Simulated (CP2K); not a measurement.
# IPEA1-xTB run of C3H6Be (BeMe(vinyl))

Aim: the energy difference between two shapes of C3H6Be (BeMe(vinyl)) at IPEA1-xTB, from 2 runs. 

The results are computed with CP2K 2026.2.

### Step 1. The molecule

C3H6Be has 10 atoms, charge 0, and is taken as a singlet. SMILES: `C=[CH][Be][CH3]`. Geometry: a GFN2-xTB relaxation, a rough one for these elements and not checked as a minimum.

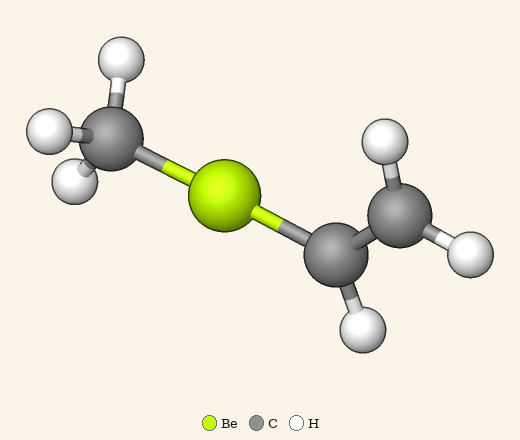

Viewed from a chosen angle; beryllium green, carbon grey, hydrogen white.

### Step 2. Energy and forces at IPEA1-xTB

Input file run.inp:

```
&GLOBAL
    PROJECT_NAME run
    RUN_TYPE ENERGY_FORCE
    PRINT_LEVEL MEDIUM
&END

&FORCE_EVAL
    METHOD QUICKSTEP
    &DFT
        &QS
            METHOD XTB
            EPS_DEFAULT 1.0E-10
            &XTB
                GFN_TYPE TBLITE
                &TBLITE
                    METHOD IPEA1
                &END
                CHECK_ATOMIC_CHARGES F
            &END
        &END
        ! cluster boundary conditions
        &POISSON
            PERIODIC NONE
            POISSON_SOLVER ANALYTIC
        &END
        ! self-consistent field
        &SCF
            SCF_GUESS ATOMIC
            EPS_SCF 1.0E-07
            MAX_SCF 150
            ADDED_MOS 4
            &DIAGONALIZATION
                ALGORITHM STANDARD
            &END
            &MIXING
                METHOD DIRECT_P_MIXING
                ALPHA 0.4
            &END
            &SMEAR ON
                METHOD FERMI_DIRAC
                ELECTRONIC_TEMPERATURE [K] 300
            &END
        &END
        ! extra output
        &PRINT
            &MOMENTS
                PERIODIC F
                REFERENCE COM
                MAX_MOMENT 1
            &END
            &MO ON
                ENERGIES T
                OCCUPATION_NUMBERS T
                NDIGITS 6
                &EACH
                    QS_SCF 0
                &END
                ADD_LAST NUMERIC
            &END
            &HIRSHFELD OFF
            &END
        &END
    &END
    &SUBSYS
        &CELL
            ABC 9.6 11 13.7
            PERIODIC NONE
        &END
        &COORD
            Be    -0.076610    -0.293180     0.383810
            C     -0.089720    -0.323040     2.109840
            H     -0.736730     0.426470     2.566870
            H      0.885070    -0.159070     2.570520
            H     -0.432600    -1.270080     2.529630
            C     -0.080460    -0.314330    -1.321430
            C      0.202140     0.737940    -2.089380
            H     -0.324240    -1.207160    -1.900320
            H      0.461280     1.701390    -1.676140
            H      0.191850     0.701070    -3.173390
        &END
        &TOPOLOGY
            &CENTER_COORDINATES
            &END
        &END
    &END
    &PRINT
        &FORCES ON
        &END
    &END
&END
```

On the command line:

```console
$ OMP_NUM_THREADS=1 cp2k.psmp -i run.inp -o run.out
```

Log:

```text
CP2K| version string:                                       CP2K version 2026.2
[...]
 GLOBAL| Method name                                                        CP2K
[...]
 GLOBAL| Run type                                                   ENERGY_FORCE
[...]
                             - Atoms:                                         10
[...]
                             - Spherical basis functions:                     31
[...]
 Number of electrons:                                                         20
[...]
  *** SCF run converged in    18 steps ***
[...]
  Fermi energy:                                                -0.31092464731513
[...]
 TB_DIPOLE| Moment [Debye]          0.02459275       0.09209020      -0.18207664
 TB_DIPOLE| Derivative [a.u.]       0.00000000       0.00000000       0.00000000
[...]
 ENERGY| Total FORCE_EVAL ( QS ) energy [hartree]            -11.277300123201050
 FORCES| Atomic forces [hartree/bohr]
 FORCES|   Atom     x               y               z               |f|
 FORCES|      1 -1.35635434E-04 -6.29801941E-04 -6.92373084E-03   6.95363906E-03
 FORCES|      2 -2.49210512E-04 -7.70396618E-04  1.11283527E-02   1.11577709E-02
 FORCES|      3 -3.07538247E-03  3.73132973E-03 -7.71893554E-03   9.10838980E-03
 FORCES|      4  4.74326226E-03  9.15249228E-04 -7.75600355E-03   9.13738524E-03
 FORCES|      5 -1.39379777E-03 -3.83576386E-03 -7.69206087E-03   8.70767231E-03
 FORCES|      6 -4.47153556E-04 -2.83673892E-04 -5.29697798E-03   5.32338172E-03
 FORCES|      7 -1.39236009E-04 -6.80336710E-04  9.88095647E-03   9.90532914E-03
 FORCES|      8 -1.82661360E-04 -1.51422791E-03  1.35414182E-02   1.36270415E-02
 FORCES|      9  9.37479144E-04  3.09816733E-03  5.94879717E-04   3.29110769E-03
 FORCES|     10 -5.76642862E-05 -3.05453644E-05  2.42101666E-04   2.50741711E-04
 FORCES| Sum     3.87602277E-18 -1.43792313E-17  1.36799209E-16
 FORCES| Total atomic force                                       1.37607447E-16
[...]
```

It took 0.3 s on 1 thread of Arm Neoverse V1, shared host.

### Step 3. The distorted shape

Input file gas.inp:

```
&global
    project_name gas
    run_type ENERGY_FORCE
    print_level MEDIUM
&end
&force_eval
    method QS
    &dft
        charge 0
        multiplicity 1
        &qs
            method XTB
            eps_default 1.0E-10
            &xtb
                gfn_type TBLITE
                &tblite
                    method IPEA1
                &end
                check_atomic_charges F
            &end
        &end
        ! no periodic images
        &poisson
            periodic NONE
            poisson_solver ANALYTIC
        &end
        ! SCF settings
        &scf
            scf_guess ATOMIC
            eps_scf 1.0E-07
            max_scf 150
            added_mos 4
            &diagonalization
                algorithm STANDARD
            &end
            &mixing
                method DIRECT_P_MIXING
                alpha 0.4
            &end
            &smear ON
                method FERMI_DIRAC
                electronic_temperature [K] 300
            &end
        &end
        &print
            &moments
                periodic F
                reference COM
                max_moment 1
            &end
            &mo ON
                energies T
                occupation_numbers T
                ndigits 6
                &each
                    qs_scf 0
                &end
                add_last NUMERIC
            &end
            &hirshfeld OFF
            &end
        &end
    &end
    ! atoms, cell and kinds
    &subsys
        ! vacuum box
        &cell
            abc [angstrom] 9.6 10.9 13.8
            periodic NONE
        &end
        &coord
            Be    -0.087879    -0.316427     0.379595
            C     -0.136069    -0.348770     2.112350
            H     -0.735911     0.419315     2.586660
            H      0.899583    -0.200418     2.568675
            H     -0.417077    -1.237625     2.530772
            C     -0.067508    -0.309929    -1.318923
            C      0.213362     0.705171    -2.130771
            H     -0.336037    -1.191771    -1.902753
            H      0.462616     1.691326    -1.673675
            H      0.196932     0.700522    -3.179083
        &end
        &topology
            &center_coordinates
            &end
        &end
    &end
    ! extra output
    &print
        &forces ON
        &end
    &end
&end
```

On the command line:

```console
$ OMP_NUM_THREADS=1 cp2k.psmp gas.inp > gas.out
```

Log:

```text
CP2K| version string:                                       CP2K version 2026.2
[...]
 GLOBAL| Method name                                                        CP2K
[...]
 GLOBAL| Run type                                                   ENERGY_FORCE
[...]
                             - Atoms:                                         10
[...]
                             - Spherical basis functions:                     31
[...]
 Number of electrons:                                                         20
[...]
  *** SCF run converged in    18 steps ***
[...]
  Fermi energy:                                                -0.31170550113909
[...]
 TB_DIPOLE| Moment [Debye]         -0.01433970       0.03332886      -0.18953226
 TB_DIPOLE| Derivative [a.u.]       0.00000000       0.00000000       0.00000000
[...]
 ENERGY| Total FORCE_EVAL ( QS ) energy [hartree]            -11.266585615041302
 FORCES| Atomic forces [hartree/bohr]
 FORCES|   Atom     x               y               z               |f|
 FORCES|      1 -6.62753328E-04  1.19671975E-03 -3.09805930E-03   3.38664311E-03
 FORCES|      2  5.87651387E-02  5.63693719E-02 -4.58323048E-03   8.15588966E-02
 FORCES|      3 -6.53537772E-03  7.17357393E-03 -6.49202410E-03   1.16755172E-02
 FORCES|      4 -2.47317693E-02  7.08688173E-04 -2.20026332E-02   3.31100970E-02
 FORCES|      5 -2.61999176E-02 -6.46048712E-02  1.79038032E-02   7.19775745E-02
 FORCES|      6 -4.74171246E-03 -9.22123412E-03 -1.39566275E-02   1.73868470E-02
 FORCES|      7  7.36508312E-03  3.66663576E-02  6.13626277E-02   7.18612434E-02
 FORCES|      8 -2.19715359E-04 -7.62943577E-03  1.57575433E-02   1.75087617E-02
 FORCES|      9 -2.13448816E-03 -1.66808140E-02 -1.40884971E-02   2.19383533E-02
 FORCES|     10 -9.04487808E-04 -3.97835624E-03 -3.08029025E-02   3.10719201E-02
 FORCES| Sum     1.05384451E-16  1.60461922E-16 -2.08166817E-17
 FORCES| Total atomic force                                       1.93099055E-16
[...]
```

Run time: 0.3 s. Hardware: 1 thread of Arm Neoverse V1, shared host.

### Step 4. Summary of results

Level: IPEA1-xTB.

```
                                                  quantity         value
                                 first shape: total energy  -11.27730 Eh
    first shape: dipole moment (from atomic charges alone)        0.21 D
                                  first shape: HOMO energy     -11.76 eV
                                  first shape: LUMO energy      -7.56 eV
                                first shape: HOMO–LUMO gap       4.20 eV
                     first shape: largest force on an atom    0.701 eV/Å
                             distorted shape: total energy  -11.26659 Eh
distorted shape: dipole moment (from atomic charges alone)        0.19 D
                              distorted shape: HOMO energy     -11.77 eV
                              distorted shape: LUMO energy      -7.59 eV
                            distorted shape: HOMO–LUMO gap       4.18 eV
                 distorted shape: largest force on an atom    4.194 eV/Å
                    energy change with the atoms displaced      0.292 eV
```

With the atoms displaced the energy rises by 0.29 eV (28.1 kJ/mol). The first shape isn't relaxed at this level, so the change isn't measured from a minimum. The largest force (first shape) is 0.70 eV/Å: the shape isn't a stationary point for this species at this level. The dipole (first shape) comes from point charges on the atoms alone, without atomic dipoles, so it is partial. The dipole (distorted shape) comes from point charges on the atoms alone, without atomic dipoles, so it is partial.
